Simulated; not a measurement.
# Pd: from a guess to a relaxed structure, part 2 of 3

The task: take a trial cell of Pd to zero force and stress.

DFT PBE, scalar-relativistic, plane waves, PAW.

## (3) Rough relaxation on the coarse mesh

input.yaml reads:

```yaml
crystal:
  lattice:
    - [2.192937, 0.0, 0.0]
    - [0.0, 3.191007, 0.0]
    - [0.0, 0.0, 14.0]
  atoms:
    - { symbol: Pd, position: [0.5, 0.0, 0.5] }
  periodic: [true, true, false]
basis:
  ecutwfc: 420
kpoints:
  mp_grid: { grid: [8, 6, 1] }
hamiltonian:
  xc: pbe
scf:
  occupations: { method: gaussian, width: 0.1 }
  lower_state_search: "off"
output:
  forces: true
  stress: true
  eigenvalues: true
relax:
  adjacent_minimum: "off"
  f_tol: 0.04
  max_steps: 70
  cell: { stress_2d_tol: 0.16 }
```

On the command line:

```bash
dft run input.yaml --threads 1 --pin off --max-ram 2048MiB --backend cpu --events-out ev --progress --plain --runs-dir out
```

The program printed:

```text
Warning: crystal.periodic: the lattice vector that does not repeat stood 0.000° off the slab's normal, 14.000 Å along it as the deck builds it. The run solves the slab on a vector along the normal, 23.800 Å long, with every atom where it was (on the deck's vector they left 14.00 Å outside them, and the widest stretch free of ions among them is 0.00 Å). A fractional position that the run reports is one of the run's cell, which starts as this one, and not of the deck's: it goes into a deck with that cell's vectors. The slab on that cell runs as it stands in a deck that lists each atom with its symbol and moment, types crystal.periodic and leaves out crystal.checkpoint, crystal.saddle_side, crystal.structure_sha256, crystal.space_group, crystal.setting, crystal.reduce_to_primitive, crystal.supercell, crystal.defects and each atom's wyckoff. Where those keys changed the vectors of the plane, lay the indices of each lattice_plane and lattice_line anew on these rows. Along the normal they count this vector already. An outside_sphere can name other atoms there (type this run's as sites). In the order of the run's atom list the slab is: crystal.lattice: [[2.192937, 0.0, 0.0], [0.0, 3.191007, 0.0], [0.0, 0.0, 23.8]]; position: [0.5, 0.0, 0.2941176470588235];
Warning: RAYON_NUM_THREADS=1 ignored (pool sized by the plan → 1); use --threads N
crystal.periodic: the lattice vector that does not repeat stood 0.000° off the slab's normal, 14.000 Å along it as the deck builds it. The run solves the slab on a vector along the normal, 23.800 Å long, with every atom where it was (on the deck's vector they left 14.00 Å outside them, and the widest stretch free of ions among them is 0.00 Å). A fractional position that the run reports is one of the run's cell, which starts as this one, and not of the deck's: it goes into a deck with that cell's vectors. The slab on that cell runs as it stands in a deck that lists each atom with its symbol and moment, types crystal.periodic and leaves out crystal.checkpoint, crystal.saddle_side, crystal.structure_sha256, crystal.space_group, crystal.setting, crystal.reduce_to_primitive, crystal.supercell, crystal.defects and each atom's wyckoff. Where those keys changed the vectors of the plane, lay the indices of each lattice_plane and lattice_line anew on these rows. Along the normal they count this vector already. An outside_sphere can name other atoms there (type this run's as sites). In the order of the run's atom list the slab is: crystal.lattice: [[2.192937, 0.0, 0.0], [0.0, 3.191007, 0.0], [0.0, 0.0, 23.8]]; position: [0.5, 0.0, 0.2941176470588235];
Engine: dft, aarch64-unknown-linux-gnu
Pseudopotentials: kind: paw
Pseudopotential: Pd, paw, valence charge 18, recommended cutoff 420 eV (normal), Pd.paw
Functional definition: PBE
  parameter kappa = 0.804
  parameter beta = 0.06672455060314922
  exchange = pbe_x(kappa = kappa, mu = beta*pi^2/3)
  correlation = pbe_c(beta = beta)
Crystal: 1 atoms, lattice volume = 166.545 Å³
Basis set: ecut = 420 eV, 3299 PW (Γ), exchange–correlation on 30×48×320 points (8 copies of the dense FFT grid, shifted against one another)
Bands: 13, of which v1, the nominal top of the filled ones, is band 9 counted from 1 (8 counted from 0)
Symmetry: 8 space group operations
Space group: Pmmm (ITA 47), of the structure as read, at distance tolerance 5.5e-5 Å
k-points: 20 of 48
Non-local potential: Pd, projectors of the file, l = 0: 2, l = 1: 2, l = 2: 2, l = 3: 1
PAW form: soft (Blöchl's): semilocal exchange-correlation on the pseudo side does not see the compensation charge
PAW one-centre angular grid: Pd, 590 points (default); XC on 64 Gauss nodes
Initial density: superposition of atomic densities (neutral atoms: chi_scale 0, normalization atom), corrected by the library's trained network
Initial wavefunctions: pseudopotential atomic-orbital guess
Functional: x = pbe(κ = 0.804, μ = 0.2195149727645171), c = pbe(β = 0.06672455060314922)
SCF iter   1: F=—  HF=-6970.669853 eV  |F-HF|=—  |Δ(HF+E_count)|=         —  Δρ=4.53e-3  dr2=1.70e-2  ethr=1.77e-3  ⟨swp⟩=9.5  Hψ=2200  notcnv=0
preconditioner: auto → LDOS  [insulator: Δε(μ)=0.152 eV  Ē_g=8.613 eV  σ=0.100 eV  W_gap=0.56  n_scr=14 (ndim 8)  ℏωp=9.1 eV  f_vac=0.811  D(μ)=1.40/eV (n_scr^D=8)  ε∞_Penn≈2.1  β→1.0]
SCF iter   2: F=—  HF=-6970.671055 eV  |F-HF|=—  |Δ(HF+E_count)|=   1.20e-3  Δρ=1.69e-3  dr2=2.98e-3  ethr=9.45e-5  ⟨swp⟩=3.4  Hψ=816  notcnv=0  defer=2
SCF iter   3: F=—  HF=-6970.671579 eV  |F-HF|=—  |Δ(HF+E_count)|=   5.24e-4  Δρ=7.29e-4  dr2=8.72e-4  ethr=1.66e-5  ⟨swp⟩=3.0  Hψ=586  notcnv=0  defer=2
SCF iter   4: F=—  HF=-6970.671429 eV  |F-HF|=—  |Δ(HF+E_count)|=   1.50e-4  Δρ=1.93e-4  dr2=5.30e-5  ethr=4.84e-6  ⟨swp⟩=3.0  Hψ=460  notcnv=0  defer=2
SCF iter   5: F=—  HF=-6970.671347 eV  |F-HF|=—  |Δ(HF+E_count)|=   8.26e-5  Δρ=4.10e-5  dr2=2.93e-6  ethr=2.94e-7  ⟨swp⟩=2.7  Hψ=481  notcnv=0  defer=2
iter 6 did not close the SCF: its close was put off until two iterations running show no level that it waits for move by more than its bar (scf_convergence_deferred on its scf_iter line)
SCF iter   6: F=-6970.671347 eV  HF=-6970.671347 eV  |F-HF|=9.71e-8  |Δ(HF+E_count)|=   7.80e-7  Δρ=9.14e-6  dr2=8.92e-8  ethr=5.56e-10  ⟨swp⟩=10.8  Hψ=1972  notcnv=0
iter 7 did not close the SCF: its close was put off until two iterations running show no level that it waits for move by more than its bar (scf_convergence_deferred on its scf_iter line)
SCF iter   7: F=-6970.671347 eV  HF=-6970.671347 eV  |F-HF|=3.77e-8  |Δ(HF+E_count)|=   1.05e-7  Δρ=1.75e-6  dr2=3.96e-9  ethr=4.95e-10  ⟨swp⟩=4.6  Hψ=1190  notcnv=0
SCF iter   8: F=-6970.671347 eV  HF=-6970.671347 eV  |F-HF|=2.86e-9  |Δ(HF+E_count)|=   3.70e-8  Δρ=5.63e-7  dr2=2.40e-10  ethr=2.20e-11  ⟨swp⟩=3.9  Hψ=1183  notcnv=0
SCF 1 converged in 8 iterations: F = -6970.671347 eV  dr2 = 2.40e-10
relax step   1: F+E_penalty+E_count = -6970.67134747 eV  Δ(F+E_penalty+E_count) = +0.000e0 eV  max|allowed force component| = 0.000e0 eV/Å  Δτ_max = 0.0000 Å  P = +6.405 N/m  Ω = 166.545 Å³  fix = [c, alpha, beta]  reactions: c +0.000 N/m  (8 SCF iters, dr2 threshold 1.00e-7 eV, accepted)
Crystal: 1 atoms, lattice volume = 169.241 Å³
Basis set: ecut = 420 eV, 3295 PW (Γ), exchange–correlation on 30×48×320 points (8 copies of the dense FFT grid, shifted against one another)
Initial density: handed on by an earlier stage of this run
Initial wavefunctions: those handed on with the density
iter 1 solved again at ethr=3.51e-5 eV; its pass at ethr=3.10e-3 eV (dr2=6.31e-3 eV) is discarded
SCF iter   1: F=—  HF=-6971.032120 eV  |F-HF|=—  |Δ(HF+E_count)|=         —  Δρ=3.39e-3  dr2=6.03e-3  ethr=3.51e-5  ⟨swp⟩=3.0  Hψ=2336  notcnv=0
preconditioner: auto → LDOS  [metal: Δε(μ)=0.070 eV  Ē_g=8.365 eV  σ=0.100 eV  W_gap=0.35  n_scr=14 (ndim 8)  ℏωp=9.0 eV  f_vac=0.815  D(μ)=1.56/eV (n_scr^D=8)  β→1.0]
SCF iter   2: F=—  HF=-6971.031000 eV  |F-HF|=—  |Δ(HF+E_count)|=   1.12e-3  Δρ=1.68e-3  dr2=2.60e-3  ethr=3.35e-5  ⟨swp⟩=2.4  Hψ=499  notcnv=0
SCF iter   3: F=—  HF=-6971.030262 eV  |F-HF|=—  |Δ(HF+E_count)|=   7.38e-4  Δρ=5.51e-4  dr2=3.29e-4  ethr=1.44e-5  ⟨swp⟩=3.2  Hψ=555  notcnv=0
SCF iter   4: F=—  HF=-6971.030249 eV  |F-HF|=—  |Δ(HF+E_count)|=   1.31e-5  Δρ=6.64e-5  dr2=4.17e-6  ethr=1.83e-6  ⟨swp⟩=3.1  Hψ=473  notcnv=0
SCF iter   5: F=—  HF=-6971.030210 eV  |F-HF|=—  |Δ(HF+E_count)|=   3.88e-5  Δρ=2.14e-5  dr2=5.68e-7  ethr=2.32e-8  ⟨swp⟩=3.5  Hψ=530  notcnv=0
iter 6 did not close the SCF: its close was put off until two iterations running show no level that it waits for move by more than its bar (scf_convergence_deferred on its scf_iter line)
SCF iter   6: F=-6971.030211 eV  HF=-6971.030211 eV  |F-HF|=7.93e-8  |Δ(HF+E_count)|=   1.08e-6  Δρ=7.64e-6  dr2=8.84e-8  ethr=5.56e-10  ⟨swp⟩=12.6  Hψ=1768  notcnv=0
iter 7 did not close the SCF: its close was put off until two iterations running show no level that it waits for move by more than its bar (scf_convergence_deferred on its scf_iter line)
SCF iter   7: F=-6971.030211 eV  HF=-6971.030211 eV  |F-HF|=5.29e-9  |Δ(HF+E_count)|=   1.11e-7  Δρ=1.34e-6  dr2=3.26e-9  ethr=4.91e-10  ⟨swp⟩=5.6  Hψ=1195  notcnv=0
SCF iter   8: F=-6971.030211 eV  HF=-6971.030211 eV  |F-HF|=6.29e-10  |Δ(HF+E_count)|=   6.14e-9  Δρ=1.68e-7  dr2=3.64e-11  ethr=1.81e-11  ⟨swp⟩=3.2  Hψ=993  notcnv=0
SCF 2 converged in 8 iterations: F = -6971.030211 eV  dr2 = 3.64e-11
relax step   2: F+E_penalty+E_count = -6971.03021142 eV  Δ(F+E_penalty+E_count) = -3.589e-1 eV  max|allowed force component| = 0.000e0 eV/Å  Δτ_max = 0.0000 Å  P = +1.248 N/m  Ω = 169.241 Å³  energy of the carried Pulay correction = -5.249e-4 eV  fix = [c, alpha, beta]  reactions: c +0.000 N/m  (8 SCF iters, dr2 threshold 1.00e-7 eV, accepted)
Crystal: 1 atoms, lattice volume = 165.289 Å³
Basis set: ecut = 420 eV, 3197 PW (Γ), exchange–correlation on 30×48×320 points (8 copies of the dense FFT grid, shifted against one another)
iter 1 solved again at ethr=2.18e-5 eV; its pass at ethr=3.10e-3 eV (dr2=3.93e-3 eV) is discarded
SCF iter   1: F=—  HF=-6971.240193 eV  |F-HF|=—  |Δ(HF+E_count)|=         —  Δρ=2.77e-3  dr2=3.83e-3  ethr=2.18e-5  ⟨swp⟩=3.4  Hψ=2366  notcnv=0
preconditioner: auto → LDOS  [insulator: Δε(μ)=0.222 eV  Ē_g=8.321 eV  σ=0.100 eV  W_gap=0.51  n_scr=14 (ndim 8)  ℏωp=9.1 eV  f_vac=0.815  D(μ)=1.71/eV (n_scr^D=10)  ε∞_Penn≈2.2  β→1.0]
SCF iter   2: F=—  HF=-6971.239509 eV  |F-HF|=—  |Δ(HF+E_count)|=   6.84e-4  Δρ=1.03e-3  dr2=7.35e-4  ethr=2.13e-5  ⟨swp⟩=2.7  Hψ=511  notcnv=0
SCF iter   3: F=—  HF=-6971.239319 eV  |F-HF|=—  |Δ(HF+E_count)|=   1.89e-4  Δρ=2.00e-4  dr2=7.03e-5  ethr=4.08e-6  ⟨swp⟩=3.2  Hψ=547  notcnv=0
SCF iter   4: F=—  HF=-6971.239286 eV  |F-HF|=—  |Δ(HF+E_count)|=   3.31e-5  Δρ=1.47e-4  dr2=2.90e-5  ethr=3.90e-7  ⟨swp⟩=3.4  Hψ=518  notcnv=0
SCF iter   5: F=—  HF=-6971.239286 eV  |F-HF|=—  |Δ(HF+E_count)|=   6.81e-7  Δρ=5.12e-5  dr2=3.57e-6  ethr=1.61e-7  ⟨swp⟩=2.3  Hψ=360  notcnv=0
SCF iter   6: F=—  HF=-6971.239286 eV  |F-HF|=—  |Δ(HF+E_count)|=   5.46e-7  Δρ=9.77e-6  dr2=1.45e-7  ethr=1.99e-8  ⟨swp⟩=2.6  Hψ=426  notcnv=0
SCF iter   7: F=-6971.239286 eV  HF=-6971.239286 eV  |F-HF|=3.27e-9  |Δ(HF+E_count)|=   1.58e-7  Δρ=1.80e-6  dr2=5.25e-9  ethr=5.56e-10  ⟨swp⟩=11.2  Hψ=1606  notcnv=0
SCF 3 converged in 7 iterations: F = -6971.239286 eV  dr2 = 5.25e-9
relax step   3: F+E_penalty+E_count = -6971.23928624 eV  Δ(F+E_penalty+E_count) = -2.091e-1 eV  max|allowed force component| = 0.000e0 eV/Å  Δτ_max = 0.0000 Å  P = -0.361 N/m  Ω = 165.289 Å³  energy of the carried Pulay correction = -5.853e-4 eV  fix = [c, alpha, beta]  reactions: c +0.000 N/m  (7 SCF iters, dr2 threshold 1.00e-7 eV, accepted)
[... from here on, the SCF cycles and remarks between the steps are left out ...]
relax step   4: F+E_penalty+E_count = -6971.37859670 eV  Δ(F+E_penalty+E_count) = -1.393e-1 eV  max|allowed force component| = 0.000e0 eV/Å  Δτ_max = 0.0000 Å  P = -0.727 N/m  Ω = 159.929 Å³  energy of the carried Pulay correction = -4.905e-4 eV  fix = [c, alpha, beta]  reactions: c +0.000 N/m  (8 SCF iters, dr2 threshold 1.00e-7 eV, accepted)
relax step   5: F+E_penalty+E_count = -6971.45528418 eV  Δ(F+E_penalty+E_count) = -7.669e-2 eV  max|allowed force component| = 0.000e0 eV/Å  Δτ_max = 0.0000 Å  P = +0.234 N/m  Ω = 153.275 Å³  energy of the carried Pulay correction = -2.716e-4 eV  fix = [c, alpha, beta]  reactions: c +0.000 N/m  (8 SCF iters, dr2 threshold 1.00e-7 eV, accepted)
relax step   6: F+E_penalty+E_count = -6971.46614529 eV  Δ(F+E_penalty+E_count) = -1.086e-2 eV  max|allowed force component| = 0.000e0 eV/Å  Δτ_max = 0.0000 Å  P = +0.116 N/m  Ω = 153.093 Å³  energy of the carried Pulay correction = -3.849e-4 eV  fix = [c, alpha, beta]  reactions: c +0.000 N/m  (9 SCF iters, dr2 threshold 1.00e-7 eV, accepted)
relax step   7: F+E_penalty+E_count = -6971.46828407 eV  Δ(F+E_penalty+E_count) = -2.139e-3 eV  max|allowed force component| = 0.000e0 eV/Å  Δτ_max = 0.0000 Å  P = +0.121 N/m  Ω = 153.004 Å³  energy of the carried Pulay correction = -4.588e-4 eV  fix = [c, alpha, beta]  reactions: c +0.000 N/m  (8 SCF iters, dr2 threshold 1.00e-7 eV, accepted)
relax step   8: F+E_penalty+E_count = -6971.46834696 eV  Δ(F+E_penalty+E_count) = -6.288e-5 eV  max|allowed force component| = 0.000e0 eV/Å  Δτ_max = 0.0000 Å  P = +0.037 N/m  Ω = 153.246 Å³  energy of the carried Pulay correction = -4.901e-4 eV  fix = [c, alpha, beta]  reactions: c +0.000 N/m  (7 SCF iters, dr2 threshold 9.16e-8 eV, accepted)
relax step   9: F+E_penalty+E_count = -6971.47068158 eV  Δ(F+E_penalty+E_count) = -2.335e-3 eV  max|allowed force component| = 0.000e0 eV/Å  Δτ_max = 0.0000 Å  P = +0.177 N/m  Ω = 153.246 Å³  fix = [c, alpha, beta]  reactions: c +0.000 N/m  stress off target by 3.30e-1 N/m on what of the cell is left free  SCF on the basis re-selected at this cell (its energy is not comparable with the rows above)  (9 SCF iters)
relax step  10: F+E_penalty+E_count = -6971.47105704 eV  Δ(F+E_penalty+E_count) = -3.755e-4 eV  max|allowed force component| = 0.000e0 eV/Å  Δτ_max = 0.0000 Å  P = +0.045 N/m  Ω = 153.730 Å³  energy of the carried Pulay correction = -3.176e-5 eV  fix = [c, alpha, beta]  reactions: c +0.000 N/m  (8 SCF iters, dr2 threshold 1.00e-7 eV, accepted)
iter 1 solved again at ethr=5.67e-7 eV; its pass at ethr=3.10e-3 eV (dr2=1.02e-4 eV) is discarded
SCF iter   1: F=—  HF=-6971.470768 eV  |F-HF|=—  |Δ(HF+E_count)|=         —  Δρ=3.38e-5  dr2=5.07e-8  ethr=5.67e-7  ⟨swp⟩=5.1  Hψ=3057  notcnv=0
eigensolver tolerance schedule: the retry pair's looser diagonalisation over-reported the residual by 2014.04 of it (diagonalisation noise at 0.58 of the residual, at the tolerance the schedule requests for it); recorded, not acted on — ethr = c·dr2/N_el stays at c = 1.0e-1
preconditioner: auto → LDOS  [metal: Δε(μ)=0.035 eV  Ē_g=8.314 eV  σ=0.100 eV  W_gap=0.20  n_scr=14 (ndim 8)  ℏωp=9.5 eV  f_vac=0.816  D(μ)=3.59/eV (n_scr^D=14)  β→1.0]
SCF iter   2: F=—  HF=-6971.471086 eV  |F-HF|=—  |Δ(HF+E_count)|=   3.18e-4  Δρ=5.77e-6  dr2=1.45e-8  ethr=2.81e-10  ⟨swp⟩=5.0  Hψ=820  notcnv=0
SCF iter   3: F=—  HF=-6971.471085 eV  |F-HF|=—  |Δ(HF+E_count)|=   1.28e-6  Δρ=3.25e-6  dr2=5.08e-9  ethr=8.07e-11  ⟨swp⟩=2.6  Hψ=477  notcnv=0
SCF iter   4: F=—  HF=-6971.471086 eV  |F-HF|=—  |Δ(HF+E_count)|=   1.10e-6  Δρ=9.21e-7  dr2=5.10e-10  ethr=2.82e-11  ⟨swp⟩=2.4  Hψ=371  notcnv=0
SCF iter   5: F=-6971.471086 eV  HF=-6971.471086 eV  |F-HF|=1.52e-8  |Δ(HF+E_count)|=   1.72e-7  Δρ=2.74e-7  dr2=7.09e-11  ethr=1.00e-12  ⟨swp⟩=9.2  Hψ=1813  notcnv=0
SCF 11 converged in 5 iterations: F = -6971.471086 eV  dr2 = 7.09e-11
relax step  11: F+E_penalty+E_count = -6971.47108628 eV  Δ(F+E_penalty+E_count) = -2.924e-5 eV  max|allowed force component| = 0.000e0 eV/Å  Δτ_max = 0.0000 Å  P = +0.044 N/m  Ω = 153.730 Å³  fix = [c, alpha, beta]  reactions: c +0.000 N/m  stress off target by 7.37e-2 N/m on what of the cell is left free  SCF on the basis re-selected at this cell (its energy is not comparable with the rows above)  (5 SCF iters)
basis re-selected at this cell: Δ(F+E_penalty+E_count) = -2.924e-5 eV, ΔP = -0.001 N/m vs the last step (what re-selecting the basis moved, of the pressure what is left beyond the Pulay correction that the steps carried, after the strain that the cell walked since its last selection, with what the two solves' SCF thresholds leave and, on support functions, any second-order correction that the steps lacked; it is no measure of the basis error at this ecutwfc). This SCF's stress stands 7.37e-2 N/m from its target on what of the cell is left free (relax.cell.stress_2d_tol is 1.60e-1 N/m) and its largest allowed force component is 0.00e0 eV/Å (relax.f_tol is 4.00e-2 eV/Å): within both
SCF converged after 5 iterations
Free energy (F): -6971.471086 eV
Harris-Foulkes:  -6971.471086 eV  (|F-HF|=1.52e-8)
Internal energy: -6971.453122 eV  (E = F + TS)
E sigma→0 (E₀):  -6971.462104 eV
Entropy (-TS):   -0.017964 eV (-17.964 meV/atom)
Fermi energy:    -5.669766 eV
--- Per-component energies (eV) ---
  E_band       = -582.648023
  E_kinetic    = 514.445127
  E_local      = -26640.308986  (includes V_loc(G=0)·N_el)
  E_nonlocal   = 218.570867
  E_hartree    = 12932.717440
  E_xc         = -167.049866
  E_vxc        = -209.260776  (∫ρ·V_xc dr)
  E_paw        = -3751.483308  (= ΣΔE_a)
  E_vpaw       = -331.528857  (= ΣTr[D̂ρ^β])
  E_aug_tail   = 0.000208  (compensation charges beyond the density's cutoff)
  E_ewald      = 9921.655395
  E_smearing   = -0.017964  (= −TS)
  E_closure    = 0.000000  (closes the sum)
  Σ components = -6971.471086   (vs F -6971.471086, Δ=0.00e0)
--- Forces (eV/Å), atoms counted from 1 ---
  atom   1  Pd    -0.00000000     0.00000000     0.00000000
  max |Σ_I F_I| component: 6.31e-30 eV/Å
--- 2D stress c σ (N/m, compression-positive) ---
        0.073723       0.000000       0.000000
        0.000000       0.013443       0.000000
        0.000000       0.000000       0.000000
  P = ½ c Tr σ = 0.0436 N/m
--- Band table (eV; the first three rows and the last of 20) ---
  k-point 0: bands = ["-89.1838", "-54.8444", "-54.8244", "-54.5890", "-10.3159", "-10.0973", "-7.2402", "-5.8530", "-5.8169", "-5.2533", "-3.6642", "-0.2428", "0.1458"]
  k-point 1: bands = ["-89.1711", "-54.9471", "-54.8343", "-54.5767", "-10.0226", "-9.1096", "-6.9524", "-6.8748", "-5.7571", "-5.7058", "-2.4961", "0.3731", "0.8205"]
  k-point 2: bands = ["-89.1458", "-55.1884", "-54.8141", "-54.5520", "-9.6156", "-8.1294", "-6.8040", "-6.5170", "-5.6883", "-5.6355", "-0.2763", "2.2035", "2.7756"]
  k-point 19: bands = ["-89.0790", "-55.3046", "-55.2478", "-54.4889", "-10.2078", "-7.9474", "-7.8750", "-5.8692", "-3.9417", "2.8069", "2.8216", "7.6338", "7.8079"]
--- Relaxed structure (9 steps of the walk, 9 accepted, 2 SCFs on fresh bases) ---
  F+E_penalty+E_count = -6971.47108628 eV   max|allowed force component| = 0.000e0 eV/Å   (the final SCF, on the basis selected at the relaxed cell)
  cell:  # Å, volume = 153.7297 Å³
    - [2.5329205538459405, 0.0, 0.0]
    - [0.0, 2.5501118730812693, 0.0]
    - [0.0, 0.0, 23.8]
  atoms:
    - { symbol: Pd, position: [0.5, 0.0, 0.29411764705882343] }
```

It took 83 s on 1 thread of Arm Neoverse N1, shared host; peak memory 0.36 GiB.

The steps of the relaxation:

```
step  energy from step 1 (eV/cell)  largest force component (eV/Å)  area (Å²)
   1                        0.0000                          0.0000      6.998
   2                       -0.3589                          0.0000      7.111
   3                       -0.5679                          0.0000      6.945
   4                       -0.7072                          0.0000      6.720
   5                       -0.7839                          0.0000      6.440
   6                       -0.7948                          0.0000      6.432
   7                       -0.7969                          0.0000      6.429
   8                       -0.7970                          0.0000      6.439
   9                       -0.7993                          0.0000      6.439
  10                       -0.7997                          0.0000      6.459
  11                       -0.7997                          0.0000      6.459
```

Step 1 is the start. The plane-wave basis is chosen anew at steps 9, 11, where the geometry repeats and the energy can jump. The program itself set the box along c to 23.8 Å, to cut off the images.

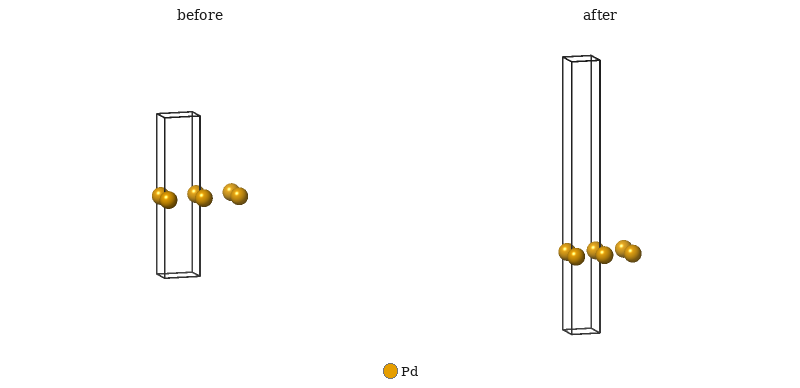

The sheet before (left) and after (right) the relaxation, at one scale.

```
                                               before          after
                                 a (Å)          2.193          2.533
                                 b (Å)          3.191          2.550
                                 γ (°)           90.0           90.0
                        area (Å²/atom)           7.00           6.46
thickness between outermost nuclei (Å)           0.00           0.00
                 shortest distance (Å)          2.193          2.533
                           layer group  pmmm (No. 37)  pmmm (No. 37)
```

(Continued in part 3 of 3.)
